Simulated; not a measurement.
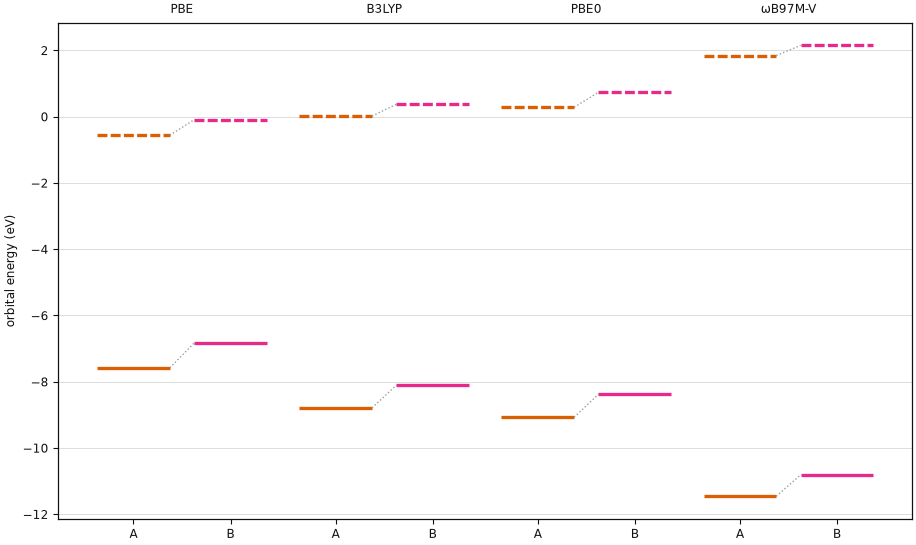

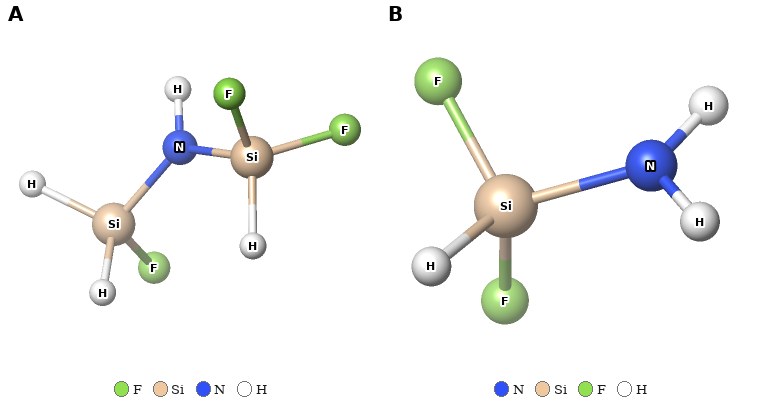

One change: A, Si₂NH₄F₃ (SMILES F[SiH2]N[SiH](F)F), becomes B, SiNH₃F₂ (SMILES N[SiH](F)F). SiH₂F (bound through Si) on N is replaced by H. HOMO (solid) and LUMO (dashed) computed in def2-TZVPP at PBE0-D4/def2-TZVP geometries, both minima by their frequencies, gas phase. Empty levels above zero depend strongly on the basis.

> What does the change do to HOMO and LUMO?

PBE: the HOMO rises by 0.74 eV, the LUMO rises by 0.47 eV, and the separation goes from 7.02 to 6.74 eV. B3LYP: the HOMO rises by 0.68 eV, the LUMO rises by 0.35 eV, and the separation goes from 8.81 to 8.48 eV. PBE0: the HOMO rises by 0.69 eV, the LUMO rises by 0.45 eV, and the separation goes from 9.35 to 9.12 eV. ωB97M-V: the HOMO rises by 0.65 eV, the LUMO rises by 0.31 eV, and the separation goes from 13.30 to 12.96 eV.

> Do the functionals agree on the effect?

They agree on the direction for both levels; the HOMO shift lies between 0.65 and 0.74 eV and the LUMO shift between 0.31 and 0.47 eV, while the separations themselves differ by up to 6.3 eV between functionals.

Note: one conformer of each flexible molecule.
